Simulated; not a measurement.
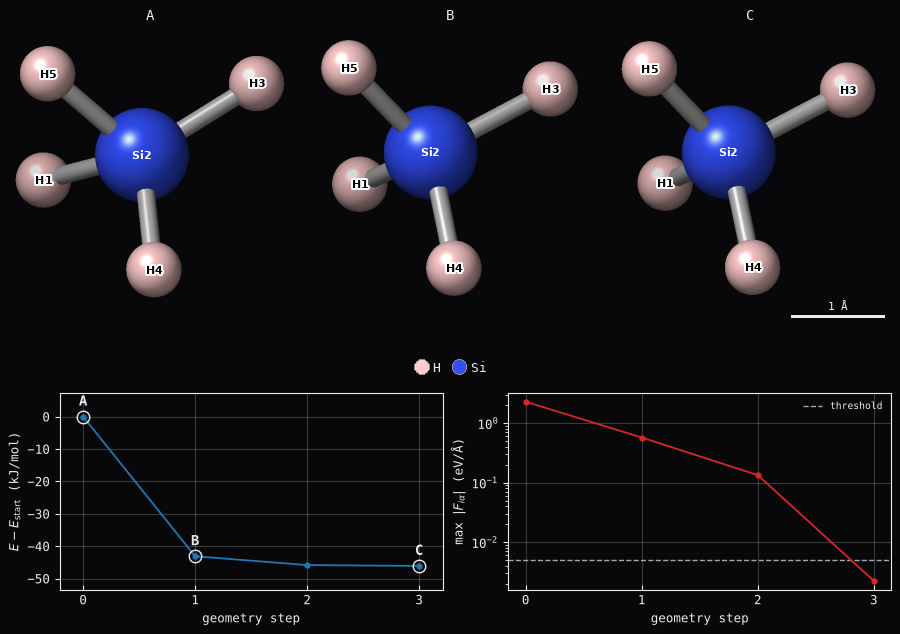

Frames of a relaxation of SiH₄, marked on the history of the run. The picture is a ball-and-stick view, seen at a tilt.

These are results of RKS PBE0-D4/def2-TZVP, not measurements.

Input
```yaml
crystal:
  periodic: [false, false, false]
  atoms:
    - {symbol: H, position_ang: [-0.526085, 0.836255, -0.032078]}
    - {symbol: Si, position_ang: [0.592660, 0.092218, 0.899150]}
    - {symbol: H, position_ang: [1.794980, -0.563404, 0.354600]}
    - {symbol: H, position_ang: [-0.118100, -0.654958, 1.956963]}
    - {symbol: H, position_ang: [0.974655, 1.435983, 1.412820]}
basis:
  gaussian: {orbitals: def2-TZVP}
hamiltonian: {xc: pbe0, dispersion: d4}
relax: {f_tol: 0.005, max_steps: 200}
```

Run as
```bash
dft run in.yaml --threads 3 --pin off --events-out ev --progress --plain --max-ram 6092MiB
```

Question: What happens along the run?

Answer: H1 moves most after the best rigid fit: 0.25 Å. Largest moves by element: H 0.25 Å, Si 0.15 Å. Near-neighbour distances that change, for instance: H1–Si2 1.635 → 1.485 Å, Si2–H3 1.474 → 1.485 Å, Si2–H4 1.477 → 1.485 Å. Bond angles that change, for instance: H1–Si2–H5 87.8° → 109.4°, H1–Si2–H3 123.4° → 109.5°, H3–Si2–H4 115.6° → 109.5°. After 3 geometry steps the energy has fallen by 46.1 kJ/mol. Largest force component: 2.3 eV/Å at the start, 0.0022 eV/Å at the end. The run took of the order of 2.7 core-seconds on a shared host. From step 0 to 1: H1 moves most (0.19 Å), energy −43.1 kJ/mol. From step 1 to 3: H1 moves most (0.06 Å), energy −2.99 kJ/mol.

Hardware: 3 threads of Intel Xeon at 2.3 GHz. The machine was shared with other jobs. The program was a development build.
